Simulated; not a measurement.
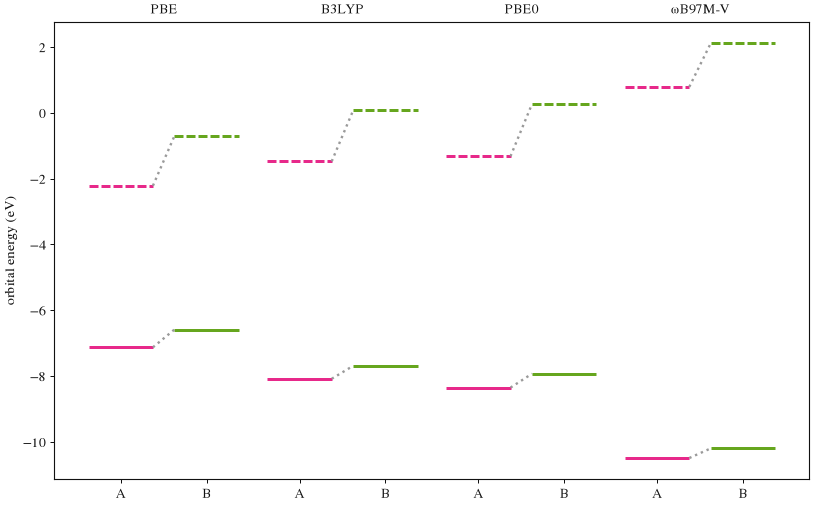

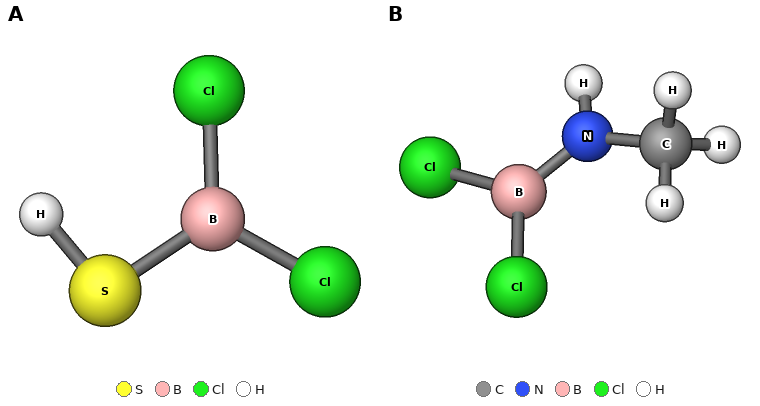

One change: A, BHSCl₂ (SMILES SB(Cl)Cl), becomes B, CH₄BCl₂N (SMILES CNB(Cl)Cl). SH on B is replaced by CH₄N (bound through N). HOMO (solid) and LUMO (dashed) computed in def2-TZVPP at PBE0-D4/def2-TZVP geometries, both minima by their frequencies, gas phase. Empty levels above zero depend strongly on the basis.

Question: What does the change do to HOMO and LUMO?

Answer: PBE: the HOMO rises by 0.54 eV, the LUMO rises by 1.51 eV, and the separation goes from 4.91 to 5.88 eV. B3LYP: the HOMO rises by 0.39 eV, the LUMO rises by 1.55 eV, and the separation goes from 6.61 to 7.76 eV. PBE0: the HOMO rises by 0.42 eV, the LUMO rises by 1.59 eV, and the separation goes from 7.03 to 8.19 eV. ωB97M-V: the HOMO rises by 0.29 eV, the LUMO rises by 1.33 eV, and the separation goes from 11.28 to 12.31 eV.

Question: Do the functionals agree on the effect?

Answer: They agree on the direction for both levels; the HOMO shift lies between 0.29 and 0.54 eV and the LUMO shift between 1.33 and 1.59 eV, while the separations themselves differ by up to 6.4 eV between functionals.

Caveats: one conformer of each flexible molecule.
